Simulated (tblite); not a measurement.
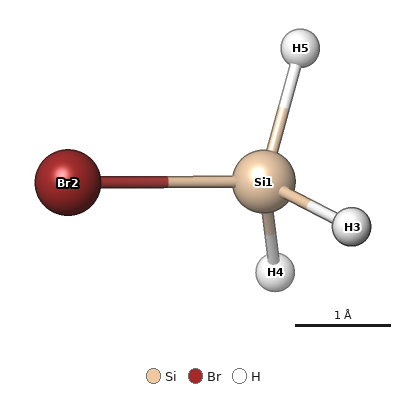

**Figure 1.** The structure as given in the input (ball-and-stick view, seen at a tilt; atoms are numbered from 1 in the order of the input).

## Geometry relaxation of SiH3Br

- system: SiH3Br, SMILES [SiH3]Br
- method: GFN2-xTB geometry optimisation, gas phase (tblite 0.8.0)

**The input**
```
{"job": {"xc": "GFN2-xTB", "basis": "xTB", "kind": "relax"}, "charge": 0, "multiplicity": 1}
Si    -0.130100    -0.016200    -0.008100
Br     2.064300     0.144100    -0.007800
H     -0.727000     1.315400    -0.203700
H     -0.573200    -0.842000    -1.157800
H     -0.599500    -0.589900     1.308700
```

The first line tells a small driver script what to run in tblite; the rest is the geometry in Å.

Machine: 1 CPU thread, shared host.

Launched with:
```bash
OMP_NUM_THREADS=1 python <driver script> task.json out
```

**Output**
```
step      E/eV     max force
  0    -201.09894    1.154
  1    -201.13116    0.664
  2    -201.15686    0.423
  3    -201.16106    0.345
  4    -201.17269    0.235
  5    -201.17440    0.184
  6    -201.17795    0.082
  7    -201.17808    0.043
  8    -201.17815    0.021
  9    -201.17816    0.021
 10    -201.17824    0.035
 11    -201.17828    0.031
 12    -201.17831    0.012
 13    -201.17831    0.005
 14    -201.17831    0.006
 15    -201.17831    0.008
 16    -201.17832    0.009
 17    -201.17832    0.006
 18    -201.17832    0.002
```

**Trajectory as extended XYZ (Å, eV, eV/Å), 12 frames, from step=0 to step=18**
```
5
Properties=species:S:1:pos:R:3:forces:R:3 step=0 energy=-201.09894
Si   -0.1301   -0.0162   -0.0081   -1.0980  -0.2560   0.2460
Br    2.0643    0.1441   -0.0078   -0.0760  -0.0170   0.0100
H    -0.7270    1.3154   -0.2037    0.3350  -0.1770   0.1130
H    -0.5732   -0.8420   -1.1578    0.3650   0.1490   0.4130
H    -0.5995   -0.5899    1.3087    0.4740   0.3010  -0.7820
5
Properties=species:S:1:pos:R:3:forces:R:3 step=1 energy=-201.13116
Si   -0.1458   -0.0199   -0.0046   -0.6380  -0.1270   0.1310
Br    2.0632    0.1439   -0.0076   -0.2570  -0.0320   0.0130
H    -0.7222    1.3128   -0.2021    0.2580  -0.0770   0.0980
H    -0.5680   -0.8399   -1.1519    0.2830   0.0510   0.2790
H    -0.5928   -0.5856    1.2975    0.3540   0.1850  -0.5200
5
Properties=species:S:1:pos:R:3:forces:R:3 step=3 energy=-201.16106
Si   -0.1745   -0.0237   -0.0011    0.0650   0.1150  -0.1260
Br    2.0467    0.1419   -0.0069   -0.3430  -0.0370   0.0140
H    -0.7090    1.3107   -0.1968    0.0860   0.1520   0.0520
H    -0.5534   -0.8393   -1.1391    0.1040  -0.1530  -0.0300
H    -0.5754   -0.5782    1.2752    0.0870  -0.0780   0.0900
5
Properties=species:S:1:pos:R:3:forces:R:3 step=4 energy=-201.17269
Si   -0.1832   -0.0156   -0.0105   -0.1450  -0.0570   0.0810
Br    2.0112    0.1379   -0.0054    0.1140   0.0070   0.0020
H    -0.6956    1.3224   -0.1900   -0.0180   0.2340   0.0060
H    -0.5379   -0.8518   -1.1357    0.0150  -0.1520  -0.1080
H    -0.5601   -0.5815    1.2729    0.0350  -0.0320   0.0200
5
Properties=species:S:1:pos:R:3:forces:R:3 step=6 energy=-201.17795
Si   -0.1993   -0.0140   -0.0121   -0.0440   0.0370  -0.0580
Br    2.0028    0.1365   -0.0045    0.0490   0.0080  -0.0030
H    -0.6896    1.3445   -0.1858    0.0130  -0.0130   0.0150
H    -0.5288   -0.8692   -1.1412    0.0020  -0.0110   0.0240
H    -0.5505   -0.5864    1.2748   -0.0200  -0.0210   0.0220
5
Properties=species:S:1:pos:R:3:forces:R:3 step=8 energy=-201.17815
Si   -0.2014   -0.0129   -0.0137    0.0100   0.0030  -0.0010
Br    2.0042    0.1368   -0.0046    0.0010   0.0050  -0.0040
H    -0.6890    1.3457   -0.1850    0.0040   0.0040   0.0090
H    -0.5285   -0.8708   -1.1408   -0.0030  -0.0110   0.0140
H    -0.5509   -0.5874    1.2754   -0.0120  -0.0020  -0.0170
5
Properties=species:S:1:pos:R:3:forces:R:3 step=9 energy=-201.17816
Si   -0.2015   -0.0127   -0.0140    0.0140  -0.0010   0.0060
Br    2.0044    0.1369   -0.0047   -0.0030   0.0050  -0.0040
H    -0.6889    1.3458   -0.1848    0.0020   0.0080   0.0080
H    -0.5285   -0.8711   -1.1404   -0.0030  -0.0120   0.0100
H    -0.5511   -0.5875    1.2751   -0.0100   0.0000  -0.0190
5
Properties=species:S:1:pos:R:3:forces:R:3 step=11 energy=-201.17828
Si   -0.2006   -0.0113   -0.0153    0.0160  -0.0150   0.0220
Br    2.0055    0.1384   -0.0057   -0.0100   0.0040  -0.0040
H    -0.6876    1.3473   -0.1823    0.0000   0.0130  -0.0010
H    -0.5289   -0.8745   -1.1371   -0.0020  -0.0060  -0.0050
H    -0.5540   -0.5885    1.2717   -0.0030   0.0040  -0.0110
5
Properties=species:S:1:pos:R:3:forces:R:3 step=13 energy=-201.17831
Si   -0.1998   -0.0113   -0.0150   -0.0010  -0.0030   0.0020
Br    2.0055    0.1389   -0.0062   -0.0010   0.0030  -0.0030
H    -0.6872    1.3479   -0.1818    0.0050  -0.0010  -0.0010
H    -0.5291   -0.8754   -1.1364    0.0010   0.0010  -0.0010
H    -0.5550   -0.5887    1.2706   -0.0030  -0.0010   0.0030
5
Properties=species:S:1:pos:R:3:forces:R:3 step=14 energy=-201.17831
Si   -0.1998   -0.0114   -0.0149   -0.0030   0.0000  -0.0010
Br    2.0055    0.1390   -0.0062    0.0000   0.0030  -0.0020
H    -0.6871    1.3479   -0.1818    0.0050  -0.0030   0.0000
H    -0.5291   -0.8754   -1.1365    0.0010   0.0010   0.0000
H    -0.5550   -0.5887    1.2707   -0.0030  -0.0020   0.0040
5
Properties=species:S:1:pos:R:3:forces:R:3 step=16 energy=-201.17832
Si   -0.1998   -0.0119   -0.0144   -0.0050   0.0040  -0.0070
Br    2.0052    0.1397   -0.0068    0.0030   0.0010  -0.0010
H    -0.6862    1.3478   -0.1819    0.0040  -0.0050   0.0010
H    -0.5289   -0.8753   -1.1367    0.0010   0.0010   0.0030
H    -0.5558   -0.5889    1.2711   -0.0020  -0.0020   0.0040
5
Properties=species:S:1:pos:R:3:forces:R:3 step=18 energy=-201.17832
Si   -0.2000   -0.0120   -0.0144   -0.0010   0.0010  -0.0010
Br    2.0051    0.1402   -0.0073    0.0000   0.0000   0.0000
H    -0.6854    1.3478   -0.1818    0.0000  -0.0010   0.0000
H    -0.5288   -0.8755   -1.1365    0.0000   0.0000   0.0000
H    -0.5565   -0.5891    1.2712    0.0000   0.0000   0.0000
```

**Summary**

```csv
quantity,value
outcome,converged
total energy,−201.1783 eV
peak memory,0.18 GiB
```

Time and hardware: the GFN2-xTB geometry optimisation behind this (5 atoms in its input) took 0.04 s of wall time on one thread of AMD EPYC 9R45. The machine was shared with other jobs, which can slow a run.
